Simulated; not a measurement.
**Y2SeF2 (element-swapped structure): how the settings move a relaxation**

Aim: see which settings change the result for Y2SeF2 (element-swapped structure), by how much, and at what cost.

Program: an electronic-structure code. Level of theory: reference: DFT r2SCAN, plane waves, PAW, scalar-relativistic, no spin polarisation. These are calculated values, not measurements.

### 1 The starting structure

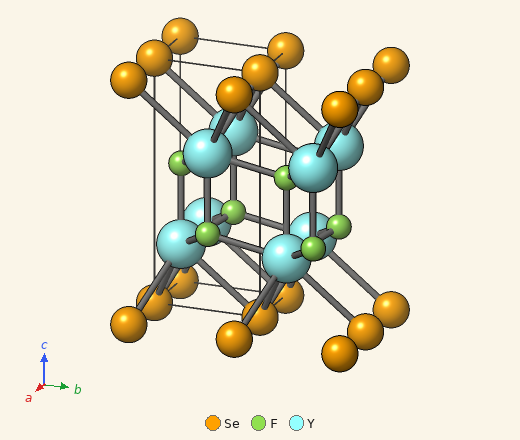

Start, viewed slightly off an axis; selenium orange, fluorine green, yttrium teal. 2×2×1 cells are drawn. Atoms on the faces are drawn again on the opposite ones.

Structure file:

```cif
data_structure
_symmetry_space_group_name_H-M 'P 1'
_symmetry_Int_Tables_number 1
_cell_length_a 3.9752
_cell_length_b 3.9752
_cell_length_c 7.0784
_cell_angle_alpha 90.000
_cell_angle_beta 90.000
_cell_angle_gamma 60.000
_cell_volume 96.87
loop_
_atom_site_label
_atom_site_type_symbol
_atom_site_fract_x
_atom_site_fract_y
_atom_site_fract_z
_atom_site_occupancy
Se1 Se 0.00000 0.00000 0.00000 1
F1 F 0.33330 0.33340 0.62000 1
F2 F 0.66670 0.66660 0.38000 1
Y1 Y 0.33330 0.33340 0.29000 1
Y2 Y 0.66670 0.66660 0.71000 1
```

### 2 Reference

input.yaml reads:

```yaml
crystal:
  lattice:
    - [1.987585, 3.442596, 0.0]
    - [-1.987585, 3.442596, 0.0]
    - [0.0, 0.0, 7.078359]
  atoms:
    - { symbol: Se, position: [0.0, 0.0, 0.0] }
    - { symbol: F, position: [0.3333, 0.3334, 0.62] }
    - { symbol: F, position: [0.6667, 0.6666, 0.38] }
    - { symbol: "Y", position: [0.3333, 0.3334, 0.29] }
    - { symbol: "Y", position: [0.6667, 0.6666, 0.71] }
  symmetry: { tolerance: 0.0003 }
kpoints:
  mp_grid: { grid: [5, 5, 3], shift: [0, 0, 0] }
magnetization:
  spin_polarized: false
scf:
  occupations: { method: fermi_dirac }
hamiltonian:
  pseudopotentials: { kind: paw }
  xc: r2scan
basis:
  ecutwfc: 500
output:
  forces: true
  stress: true
  eigenvalues: true
  write_density: true
  write_potential: true
  elf: true
  volumetric_format: npy
relax:
  max_steps: 40
  cell: {}
```

On the command line:

```console
$ dft run input.yaml --threads 1 --pin off --max-ram 2560MiB --backend cpu --events-out ev --progress --plain --runs-dir out
```

The program printed (excerpt; [...] marks lines left out):

```text
Warning: the atoms were moved onto the symmetric positions of the space group found under crystal.symmetry.tolerance 3.0e-4 (fractional; no operation is sought that the atoms, as they stand in a round, miss by more than twice it, and no atom is moved by as much as it), and the run uses [...]
Warning: RAYON_NUM_THREADS=1 ignored (pool sized by the plan → 1); use --threads N
[...]
Pseudopotentials: kind: paw
Pseudopotential: Se, paw, valence charge 16, recommended cutoff 500 eV (meta_gga), Se.paw
Pseudopotential: F, paw, valence charge 7, recommended cutoff 500 eV (meta_gga), F.paw
Pseudopotential: Y, paw, valence charge 11, recommended cutoff 500 eV (meta_gga), Y.paw
Functional definition: r2SCAN
[...]
Crystal: 5 atoms, lattice volume = 96.867 Å³
[...]
  P = ⅓ Tr σ = 0.0285 GPa (0.285 kbar)
--- Band table (eV; the first three rows and the last of 12) ---
[...]
--- Relaxed structure (11 steps of the walk, 9 accepted, 1 SCFs on fresh bases) ---
  F+E_penalty+E_count = -14826.22058834 eV   max|allowed force component| = 1.656e-3 eV/Å   (the final SCF, on the basis selected at the relaxed cell)
  cell:  # Å, volume = 89.3568 Å³
    - [1.9591814477664262, 3.393401808777801, -1.5754513403739279e-32]
    - [-1.9591814477664262, 3.393401808777801, -1.0809053471619292e-32]
    - [-4.254633494622191e-33, -2.760564523254863e-32, 6.72028640878953]
  atoms:
    - { symbol: Se, position: [2.6263648019089343e-34, 6.361397701786106e-36, -9.802969733390513e-20] }
    - { symbol: F, position: [0.33333333333333337, 0.33333333333333337, 0.6069440268593126] }
    - { symbol: F, position: [0.6666666666666667, 0.6666666666666667, 0.39305597314068724] }
    - { symbol: Y, position: [0.33333333333333337, 0.33333333333333337, 0.25651919407321033] }
    - { symbol: Y, position: [0.6666666666666667, 0.6666666666666667, 0.7434808059267897] }
```

It took 50 s on 1 thread of Intel Xeon 6975P-C (Granite Rapids), shared host; peak memory 0.67 GiB.

(Continued in part 2 of 3.)
